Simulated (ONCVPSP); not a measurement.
Run report: Rh, pseudopotential generation

- system: rhodium (Rh, Z = 45), core [Kr], reference valence 4d7 (an ion of charge +2), valence charge 9.
- method: ONCV potential, PBE, scalar-relativistic, made with ONCVPSP 4.0.1

## The input
```
# ATOM AND REFERENCE CONFIGURATION
# atsym  z   nc   nv     iexc    psfile
  Rh 45.00    8    1        4      upf
#
#   n    l    f
    1    0    2.00
    2    0    2.00
    2    1    6.00
    3    0    2.00
    3    1    6.00
    3    2   10.00
    4    0    2.00
    4    1    6.00
    4    2    7.00
#
# PSEUDOPOTENTIAL AND OPTIMIZATION
# lmax
    2
#
#   l,   rc,      ep,       ncon, nbas, qcut
    0    1.80    0.44    5    8    3.00
    1    1.85    0.42    4    8    4.20
    2    2.00    0.00    4    8    9.20
#
# LOCAL POTENTIAL
# lloc, lpopt,  rc(5),   dvloc0
    4    5    1.80    0.00
#
# VANDERBILT-KLEINMAN-BYLANDER PROJECTORs
# l, nproj, debl
    0    2    4.00
    1    2    0.60
    2    3    1.70
#
# MODEL CORE CHARGE
# icmod, fcfact, rcfact
    3    3.50    1.20
#
# LOG DERIVATIVE ANALYSIS
# epsh1, epsh2, depsh
   -2.00    5.00    0.02
#
# OUTPUT GRID
# rlmax, drl
    6.00    0.01
#
# TEST CONFIGURATIONS
# ncnf
    4
# nvcnf
#   n    l    f
    2
    4    2    8.00
    5    0    1.00
#
    1
    4    2    8.00
#
    1
    4    2    6.00
#
    2
    4    2    8.00
    5    1    1.00
#
```

Hardware: 1 CPU thread, shared host.

Run as:
```bash
oncvpsp.x < Rh.dat > Rh.out
```

## Log (extracts)
```
ONCVPSP  (Optimized Norm-Conservinng Vanderbilt PSeudopotential)
scalar-relativistic version 4.0.1

#   n    l    f        energy (Ha)
    1    0    2.00    -8.4744332E+02
    2    0    2.00    -1.2352425E+02
    2    1    6.00    -1.1078120E+02
    3    0    2.00    -2.2711973E+01
    3    1    6.00    -1.8522633E+01
    3    2   10.00    -1.1825208E+01
    4    0    2.00    -3.8019205E+00
    4    1    6.00    -2.6181812E+00
    4    2    7.00    -9.4601852E-01

Reference configufation results
  iterations    24
  all-electron total energy (Ha)   -4.78312461D+03

Begin loop to  construct optimized pseudo wave functions
and semi-local pseudopoentials for all angular momenta

WARNING wellstate: moderately localized bound state found for n= 5 l=  0
WARNING scattering state with energy  0.05000000
WARNING will be used for the first projector

   Wellstate for l =  0  n =  6
     eigenvalue =   0.0500
     asymptotic potential =   0.5500
     half-point radius =  4.3228

   Wellstate for l =  0  n =  8
     eigenvalue =   4.0500
     asymptotic potential =   4.5500
     half-point radius =  3.5472

Calculating optimized projector #   1

 for l=   0

    Fraction of norm inside rc  0.085352
    Optimizing pswf for qcut=   3.01 a_B^-1,  ecut=   4.53 Ha
    Residual kinetic energy error=  2.02D-02 Ha
 ERROR pspot:  first pseudo wave function has node,          program will stop
 ERROR pspot: try changing psp parameters for this l
```

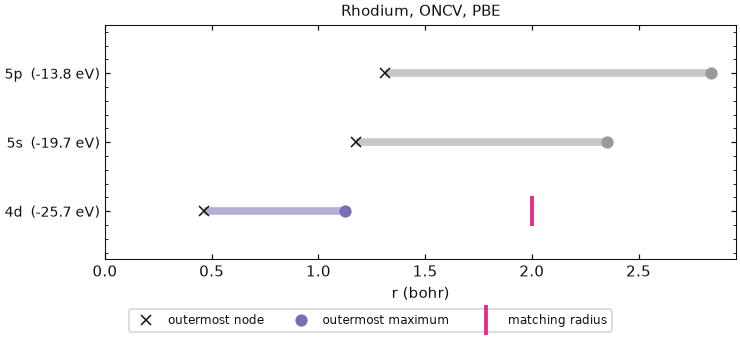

Fig. 1: Outer shells of the all-electron reference atom: each bar runs from the outermost node (or the nucleus) to the outermost maximum of u(r); the tick is the radius chosen for the pseudo-wave. Shells without a tick have no pseudo-wave of their own. Levels, nodes and maxima are from ld1.x, scalar-relativistic.

- Radii against the shells: 4d: 2.00 bohr, outside the maximum.

## What the run reported

| quantity | value |
| --- | --- |
| outcome | ended with an error |

## Diagnosis

The generator stopped with the message “ERROR pspot: first pseudo wave function has node, program will stop”. In words: the optimised pseudo-wave of the first projector has a node, so the radial equation cannot be inverted for a potential. It was at work on the s channel when it stopped.

The ONCVPSP run behind this lasted 0.27 s of wall time on one thread (processor not recorded).
